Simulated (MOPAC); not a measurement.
**C2H5AlOS (SMILES C=[C](S)[AlH][OH]) at MNDOD (COSMO toluene)**

What is the energy change on altering one bond length of C2H5AlOS at MNDOD (COSMO toluene)? Input form: an ASE script.

The results are computed with MOPAC 23.2.5.

5 further runs of the same task are left out: 2 that didn't finish, 3 set aside as unsound or not needed.

## 1. The molecule

C2H5AlOS: 10 atoms, total charge 0, spin state singlet. As SMILES, `C=[C](S)[AlH][OH]`. Geometry: a GFN2-xTB relaxation, a rough one for these elements and not checked as a minimum. This is one conformer, not always the lowest.

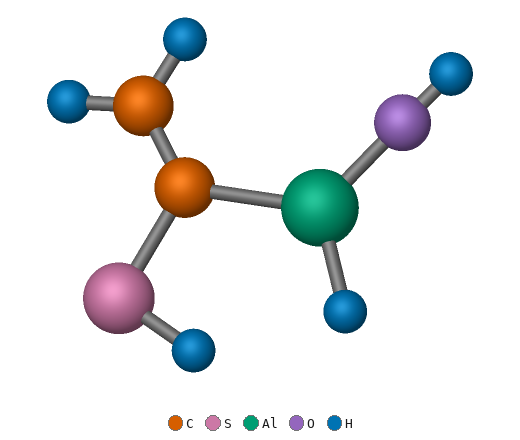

Viewed from a chosen angle; carbon orange, sulfur pink, aluminium teal, oxygen purple, hydrogen blue.

## 2. Energy and gradient at MNDOD (COSMO toluene)

Input file mol.xyz:

```xyz
10

C      0.300640     0.996520     1.481200
C     -0.267550     0.023990     0.769170
S     -1.485210    -1.046930     1.490270
Al     0.039620    -0.458260    -1.134390
O      1.082650     0.309540    -2.131420
H      1.040380     1.633710     1.018900
H      0.065870     1.195160     2.517220
H     -1.672510    -1.767290     0.368700
H     -0.782980    -1.640690    -1.661690
H      1.679090     0.754260    -2.717960
```

Input file run.py:

```python
from ase.calculators.mopac import MOPAC
from ase.io import read

atoms = read("mol.xyz")
mopac = MOPAC(label="job", method="MNDOD", task="1SCF GRADIENTS EPS=2.37 PRECISE MULLIK AUX(PRECISION=6) THREADS=1")
atoms.calc = mopac
e = atoms.get_potential_energy()
print("E =", round(e, 6), "eV")
print("dipole (e A):", atoms.get_dipole_moment().round(4))
homo, lumo = mopac.get_homo_lumo_levels()
print(f"HOMO {homo:.3f} eV, LUMO {lumo:.3f} eV, gap {lumo - homo:.3f} eV")
```

Launch:

```console
$ export ASE_MOPAC_COMMAND="mopac PREFIX.mop > /dev/null 2>&1"
$ python run.py
```

Standard output:

```text
E = -1.881276 eV
dipole (e A): [ 0.4664  0.3868 -0.3556]
HOMO -8.455 eV, LUMO 0.440 eV, gap 8.895 eV
```

The calculator wrote job.mop:

```
MNDOD 1SCF GRADIENTS EPS=2.37 PRECISE MULLIK AUX(PRECISION=6) THREADS=1 DISP RELSCF=0.0001 
Title: ASE calculation

 C  0.30064 1 0.99652 1 1.4812 1
 C  -0.26755 1 0.02399 1 0.76917 1
 S  -1.48521 1 -1.04693 1 1.49027 1
 Al 0.03962 1 -0.45826 1 -1.13439 1
 O  1.08265 1 0.30954 1 -2.13142 1
 H  1.04038 1 1.63371 1 1.0189 1
 H  0.06587 1 1.19516 1 2.51722 1
 H  -1.67251 1 -1.76729 1 0.3687 1
 H  -0.78298 1 -1.64069 1 -1.66169 1
 H  1.67909 1 0.75426 1 -2.71796 1
```

Run time: 0.64 s. Hardware: 1 thread of Arm Neoverse V1, shared host.

## 3. The distorted shape, same level

Input file calc.py:

```python
from ase.calculators.mopac import MOPAC
from ase import Atoms

atoms = Atoms(
    ['C', 'C', 'S', 'Al', 'O', 'H', 'H', 'H', 'H', 'H'],
    positions=[
        [0.357551, 1.093930, 1.552518],
        [-0.267550, 0.023990, 0.769170],
        [-1.485210, -1.046930, 1.490270],
        [0.039620, -0.458260, -1.134390],
        [1.082650, 0.309540, -2.131420],
        [1.097291, 1.731120, 1.090218],
        [0.122781, 1.292570, 2.588538],
        [-1.672510, -1.767290, 0.368700],
        [-0.782980, -1.640690, -1.661690],
        [1.679090, 0.754260, -2.717960],
    ],
)
mopac = MOPAC(label="job", method="MNDOD", task="1SCF GRADIENTS MULLIK PRECISE EPS=2.37 THREADS=1 AUX(PRECISION=6)", charge=0)
atoms.calc = mopac
energy = atoms.get_potential_energy()
print("E =", round(energy, 6), "eV")
print("forces (eV/A):")
for sym, f in zip(atoms.get_chemical_symbols(), atoms.get_forces()):
    print(f"{sym:2s} {f[0]:10.5f} {f[1]:10.5f} {f[2]:10.5f}")
print("dipole (e A):", atoms.get_dipole_moment().round(4))
print("heat of formation (kcal/mol): %.4f" % (mopac.get_final_heat_of_formation() / 0.0433641153))
```

Launch:

```console
$ export ASE_MOPAC_COMMAND="mopac PREFIX.mop > /dev/null 2>&1"
$ python calc.py
```

Standard output:

```text
E = -1.550704 eV
forces (eV/A):
C    -2.60396   -4.53219   -3.41447
C     1.90528    3.44315    2.72583
S     0.79339    0.65496   -0.55146
Al   -1.78612   -1.30562    1.75977
O     2.17037    1.61946   -2.06325
H     0.21424    0.22979   -0.04542
H    -0.04374    0.02131    0.16953
H    -0.63286   -0.52058    0.46016
H     0.52427    0.78952    0.41512
H    -0.54088   -0.39981    0.54419
dipole (e A): [ 0.4553  0.3864 -0.3279]
heat of formation (kcal/mol): -35.7601
```

The calculator wrote job.mop:

```
MNDOD 1SCF GRADIENTS MULLIK PRECISE EPS=2.37 THREADS=1 AUX(PRECISION=6) DISP RELSCF=0.0001 
Title: ASE calculation

 C  0.357551 1 1.09393 1 1.552518 1
 C  -0.26755 1 0.02399 1 0.76917 1
 S  -1.48521 1 -1.04693 1 1.49027 1
 Al 0.03962 1 -0.45826 1 -1.13439 1
 O  1.08265 1 0.30954 1 -2.13142 1
 H  1.097291 1 1.73112 1 1.090218 1
 H  0.122781 1 1.29257 1 2.588538 1
 H  -1.67251 1 -1.76729 1 0.3687 1
 H  -0.78298 1 -1.64069 1 -1.66169 1
 H  1.67909 1 0.75426 1 -2.71796 1
```

It took 0.18 s on 1 thread of Arm Neoverse V1, shared host.

## 4. Summary of results

Level: MNDOD (COSMO toluene).

| quantity | value |
| --- | --- |
| first shape: total energy | -32.57633 Eh |
| first shape: dipole moment | 3.37 D |
| first shape: HOMO energy | -8.46 eV |
| first shape: LUMO energy | 0.44 eV |
| first shape: HOMO–LUMO gap | 8.89 eV |
| first shape: heat of formation at this unrelaxed shape | -43.4 kcal/mol |
| first shape: largest force on an atom | 3.382 eV/Å |
| distorted shape: total energy | -32.56418 Eh |
| distorted shape: dipole moment | 3.27 D |
| distorted shape: HOMO energy | -8.21 eV |
| distorted shape: LUMO energy | 0.18 eV |
| distorted shape: HOMO–LUMO gap | 8.40 eV |
| distorted shape: heat of formation at this unrelaxed shape | -35.8 kcal/mol |
| distorted shape: largest force on an atom | 6.243 eV/Å |
| energy change with the C1–C2 bond stretched from 1.333 to 1.466 Å | 0.331 eV |

In words: With the C1–C2 bond stretched from 1.333 to 1.466 Å the energy rises by 0.33 eV (31.9 kJ/mol). The first shape isn't relaxed at this level, so the change isn't measured from a minimum. The largest force (first shape) is 3.38 eV/Å: the shape isn't a stationary point for this species at this level. Mulliken charges (distorted shape) run from -0.90 on C2 to +1.54 on Al4.
